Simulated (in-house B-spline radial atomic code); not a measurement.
The fermium ion Fm²⁺; electrons: [Rn] 5f12 (high spin). It is put inside a hard spherical wall of varying radius. All numbers are computed, not measured: non-relativistic r2SCAN, spin-polarised, spherical fractional occupations, point nucleus, hard spherical wall, basis-set limit (an in-house B-spline radial code). Wanted, and plotted below: the energy of other fillings against the starting one at the same radius, on a scale that is linear within ±10 eV and logarithmic beyond.

Against 5f12: 4f14 5d10 5f13 6s2 6p5 lies 10.5 eV above it at 8.78 bohr and crosses it between 2.33 and 1.77 bohr, ending at −77.7 eV at 1.5 bohr; 4f14 5d10 5f12 6s2 6p5 6d1 lies 22.1 eV above it at 8.78 bohr and never crosses it, ending at 72.2 eV at 1.5 bohr. At the tightest wall the lowest of the fillings run is 4f14 5d10 5f13 6s2 6p5; others weren't tried.

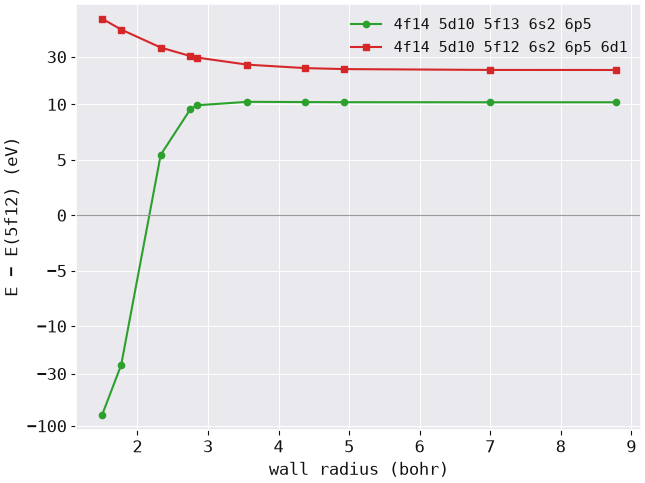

Time and hardware: 30 timed runs behind this took 0.1 to 0.15 s of wall time each (median 0.13 s), on one thread (processor not recorded).
